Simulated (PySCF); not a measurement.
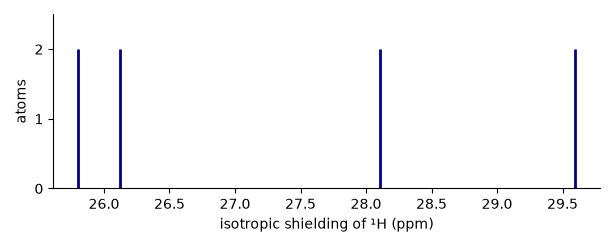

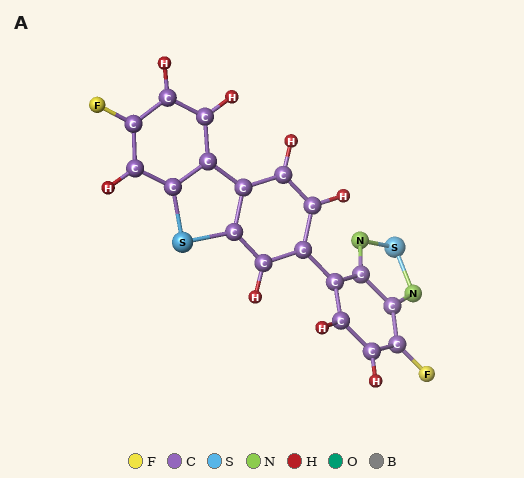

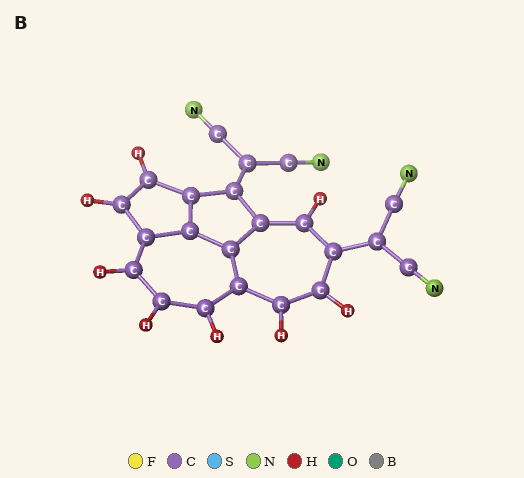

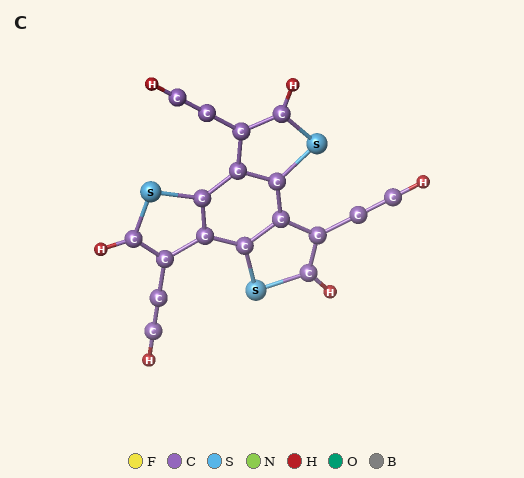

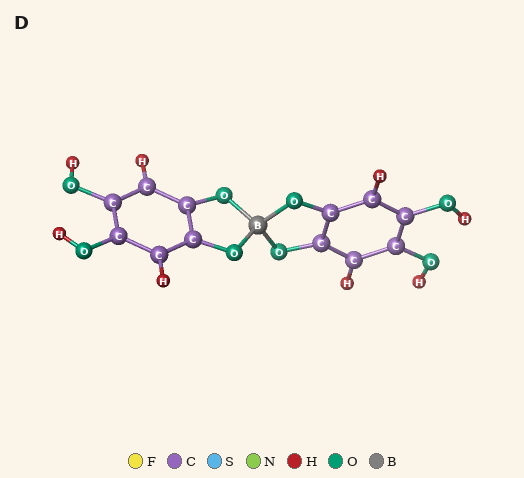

The sticks are computed shieldings of one of the molecules, for one fixed geometry (GFN2-xTB) with near-equal lines merged to their mean. Low shielding means a high chemical shift. Method: GIAO KT3/pcSseg-1 NMR shielding, non-relativistic, gas phase (PySCF 2.14.0).

Question: Which molecule gives this pattern?

Answer: D, `Oc1cc2c(cc1O)O[B-]1(O2)Oc2cc(O)c(O)cc2O1`. Its 8 H atoms give lines at 25.80 (2 atoms), 26.13 (2 atoms), 28.11 (2 atoms), 29.60 (2 atoms) ppm.

The geometry is semi-empirical. Around B such bond lengths and angles can be off by a tenth of an ångström or more and by several degrees, and values that hang on the shape move with them.

Time and hardware: 4 timed runs behind this (KT3/pcSseg-1 NMR shielding; inputs of 27 to 34 atoms) needed 33 s to 1.7 min of wall time each, on one thread of Arm Neoverse N1 or Arm Neoverse V1. The hosts were shared, so the times are rough.
